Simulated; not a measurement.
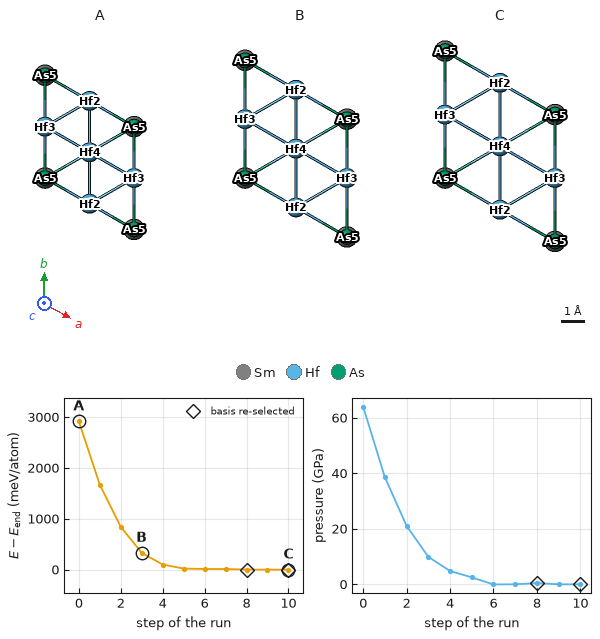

Frames of a relaxation of a crystal of SmHf₃As (a generated structure, set up in P6/mmm) (coarse preliminary run), marked on the history of the run. The picture is a ball-and-stick view of the cell of the calculation, seen along the c axis.

Theory: DFT PBE, scalar-relativistic, plane waves, PAW; 4f electrons in the core of a trivalent norm-conserving potential.

The input:
```yaml
crystal:
  lattice:
    - [4.55554695, 0.0, 0.0]
    - [-2.27777348, 3.94521939, 0.0]
    - [0.0, 0.0, 6.73201725]
  atoms:
    - { symbol: Sm, position: [0.0, 0.0, 0.5] }
    - { symbol: Hf, position: [0.5, 0.0, 0.0] }
    - { symbol: Hf, position: [0.0, 0.5, 0.0] }
    - { symbol: Hf, position: [0.5, 0.5, 0.0] }
    - { symbol: As, position: [0.0, 0.0, 0.0] }
basis:
  ecutwfc: 690
kpoints:
  mp_grid: { grid: [6, 6, 4] }
hamiltonian:
  xc: pbe
  pseudopotentials:
    kind: paw
    paw: { Sm: "pseudopotentials/pbe/nc/lanthanide_3plus/Sm.nc.paw" }
scf:
  occupations: { method: gaussian, width: 0.1 }
  lower_state_search: "off"
output:
  forces: true
  stress: true
  eigenvalues: true
relax:
  adjacent_minimum: "off"
  f_tol: 0.04
  max_steps: 70
  cell: { stress_tol: 0.4 }
```

Run as
```bash
dft run input.yaml --threads 1 --pin off --max-ram 2560MiB --backend cpu --events-out ev --progress --plain --runs-dir out
```

### What happens along the run?

The atoms keep their places relative to the cell (all moves are under 0.005 Å). The drawn cell changes as follows: a = b 4.556 → 5.626 Å (+23.5 %), c 6.732 → 5.618 Å (−16.5 %); the volume changes by +27.3 %. Some distances before and after: Sm1–As5 3.366 → 2.809 Å, Hf2–Hf3 2.278 → 2.813 Å, Hf2–As5 2.278 → 2.813 Å. The space group stays P6/mmm (No. 191). The energy falls by 2914 meV per atom in 8 accepted moves (10 points after the start). All forces vanish by symmetry, so only the cell relaxes. Pressure: 64.03 GPa at the start and 0.00 GPa at the end. The SCF was repeated twice at an unchanged geometry on a basis and grid sized afresh for the cell, which shifted the energy by 11.8 meV per atom at most. Cost: 3.7 min on 1 thread of Arm Neoverse V2 (shared host), peak memory 0.68 GiB. From step 0 to 3: volume +21.6 %, energy −2584 meV per atom. From step 3 to 10: volume +4.7 %, energy −329 meV per atom.

```csv
step,"E − E(0), meV/atom","pressure, GPa","volume, Å³/atom",note
0,0.00,64.03,24.198,
1,-1244.20,38.58,26.299,
2,-2072.30,21.06,28.161,
3,-2584.45,9.89,29.423,
4,-2813.50,4.80,29.713,
5,-2892.86,2.50,29.615,
6,-2901.16,-0.05,30.684,
7,-2901.43,0.01,30.601,
8,-2913.25,0.45,30.601,"same geometry, new basis"
9,-2913.62,0.00,30.798,
10,-2913.62,0.00,30.798,"same geometry, new basis"
```
